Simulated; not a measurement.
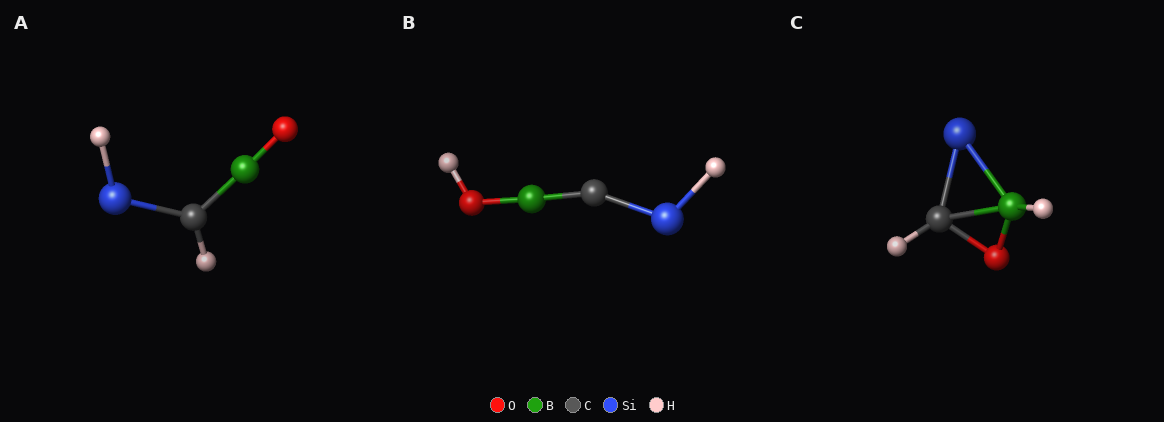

3 stationary structures of one formula. State: neutral, doublet. Geometries: PBE0-D4/def2-TZVP. Electronic energies: UHF-CCSD(T) (frozen core)/def2-TZVPP, without zero-point energy. No frequency run is at hand to confirm each as a minimum.

Which is lowest in energy, and by how much?

Answer. A is lowest (Cs); B lies 134.0 kJ/mol above it, C lies 147.9 kJ/mol above it (C1).

The determinant isn't a pure spin state (⟨S²⟩ up to 1.01).

Time and hardware: 3 timed runs behind this (CCSD(T)/def2-TZVPP; inputs of 6 atoms) took 1.7 to 2.3 min of wall time each, on 2 threads of AMD EPYC 7R43. The hosts were shared, and the program was a development build.
